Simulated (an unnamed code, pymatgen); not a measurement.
# From a powder pattern to the unit cell

Radiation: neutrons of λ = 2.52 Å. One phase. It contains Au, Y and Al. Its calculated density is 6.18 g/cm³.

Calculated pattern (pymatgen): kinematic powder neutron diffraction, constant wavelength, bound coherent scattering lengths of natural elements, Lorentz factor 1/(sin² θ cos θ), nuclear scattering alone, isotropic B of 0.82 Å² (Au), 1.18 Å² (Y) and 1.53 Å² (Al). Listed are lines of intensity 1 or more between 10° and 110°.

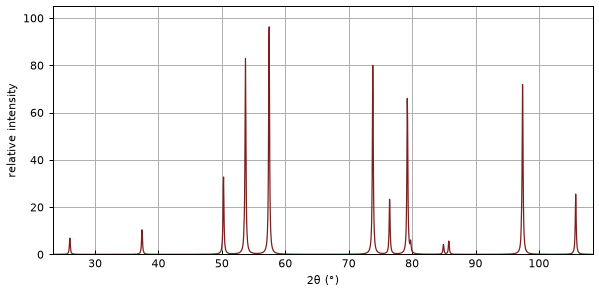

2θ in degrees (relative intensity): 26.015 (6.9), 37.401 (11), 50.248 (34), 53.507 (2.1), 53.717 (83), 57.442 (100), 73.803 (81), 76.456 (24), 79.251 (67), 79.769 (4.3), 84.943 (4.3), 85.794 (5.9), 97.258 (3.3), 97.429 (72), 105.806 (26)

Q: What are the crystal system, the lattice parameters and the possible space groups?

The lines index on tetragonal axes, where 1/d² = (h² + k²)/a² + l²/c². Least squares over the listed lines gives 1/a² = 0.056773 and 1/c² = 0.007977 Å⁻².

| 2θ (°) | 1/d² obs | hkl | 1/d² calc |
| --- | --- | --- | --- |
| 26.015 | 0.03191 | 002 | 0.03191 |
| 37.401 | 0.06475 | 101 | 0.06475 |
| 50.248 | 0.11355 | 110 | 0.11355 |
| 53.507 | 0.12764 | 004 | 0.12764 |
| 53.717 | 0.12857 | 103 | 0.12857 |
| 57.442 | 0.14545 | 112 | 0.14546 |
| 73.803 | 0.22709 | 200 | 0.22709 |
| 76.456 | 0.24118 | 114 | 0.24118 |
| 79.251 | 0.25620 | 105 | 0.25620 |
| 79.769 | 0.25900 | 202 | 0.25900 |
| 84.943 | 0.28718 | 006 | 0.28718 |
| 85.794 | 0.29184 | 211 | 0.29184 |
| 97.258 | 0.35473 | 204 | 0.35473 |
| 97.429 | 0.35566 | 213 | 0.35566 |
| 105.806 | 0.40072 | 116 | 0.40073 |

Cell: a = 4.1969 Å, c = 11.1963 Å; volume 197.2 Å³.

All indices obey h+k+l=2n, so the lattice is body-centred (I). The space group sets no further condition on zones or rows. Absences alone leave I4, I-4, I4/m, I422, I4mm, I-4m2, I-42m and I4/mmm; intensities must choose among them.

The cell's mass is ρV/1.6605 = 734 u, which 2 × YAl3Au (366.82 u each) matches.

Structure used (YAl3Au, I4mm (no. 107)):

| site | atom | x | y | z |
| --- | --- | --- | --- | --- |
| 2a | Au | 1/2 | 1/2 | 0.1180 |
| 2a | Y | 1/2 | 1/2 | 0.4900 |
| 4b | Al | 0 | 1/2 | 0.2502 |
| 2a | Al | 0 | 0 | 0.3980 |

A made-up structure: cell and coordinates come from a PBE relaxation of a made-up starting structure.

Run times and hardware (YAl3Au), all on 4 threads of Arm Neoverse V1, shared host:

| program | run | level | atoms | k-mesh | cutoff | wall time |
| --- | --- | --- | --- | --- | --- | --- |
| pymatgen | neutron powder pattern | – | – | – | – | 1.6 s |
| unnamed code | cell relaxation | PBE | 5 | 9×9×9 | 420 eV | 32 s |

[A formula made up here can match a known compound.]
